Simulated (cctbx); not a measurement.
# Bonding in the diffraction of RbCl

RbCl in the cubic space group Fm3̄m, with a = 6.680 Å. Static structure factors of the conventional cell, from a PBE density from GPAW (a 450 eV cutoff and 5 × 5 × 5 k-points), are set against those of free spherical atoms at the same places. The geometry is the one relaxed with PBE. The right panel gives the relative changes of the structure factors for X-rays and for electrons, without the weakest reflections.

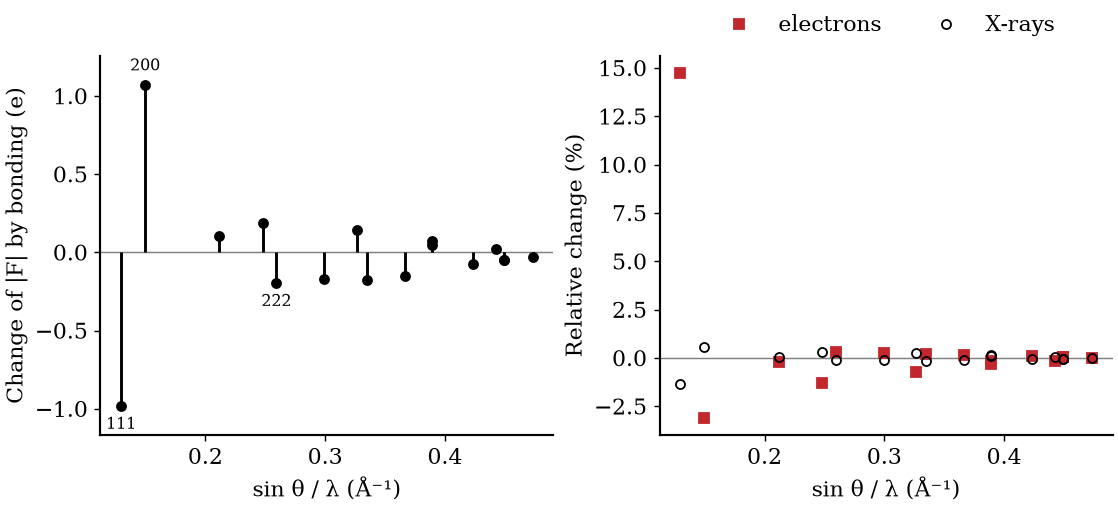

Among the reflections shown the largest change is on 200: |F| goes from 181.25 to 182.32 e, a change of +0.6 %. Past 0.30 Å⁻¹ no reflection shown changes by more than 0.18 e. Bonding rearranges the outer electrons, which are spread out and therefore scatter to small angles alone. Electrons feel the nuclei and the electrons together, and at low angles the two nearly cancel, so the same change of density weighs more: for electrons the structure factor of 111 changes by 14.7 %, for X-rays by −1.3 %.

| reflection | d (Å) | free atoms (e) | crystal (e) | change (e) |
| --- | --- | --- | --- | --- |
| 111 | 3.857 | 73.35 | 72.37 | −0.980 |
| 200 | 3.340 | 181.25 | 182.32 | 1.070 |
| 220 | 2.362 | 162.02 | 162.12 | 0.102 |
| 311 | 2.014 | 66.13 | 66.32 | 0.189 |
| 222 | 1.929 | 148.82 | 148.62 | −0.194 |
| 400 | 1.670 | 139.18 | 139.01 | −0.170 |
| 331 | 1.533 | 60.30 | 60.45 | 0.146 |
| 420 | 1.494 | 131.80 | 131.62 | −0.179 |

Values given without a source come from calculations.

Measured cost of this study's runs, whether or not they are used above (RbCl), on shared hosts:

| program | run | level | atoms | k-mesh | cutoff | hardware | wall time |
| --- | --- | --- | --- | --- | --- | --- | --- |
| GPAW | SCF and density | PBE | 2 | 5×5×5 | 450 eV | 4 MPI ranks of Arm Neoverse V2 | 4.6 s |
| cctbx | structure factors | – | – | – | – | 1 thread of Arm Neoverse V2 | 0.27 s |

Each time is that of one step. Some steps read the files of earlier runs, which need not all be listed here.
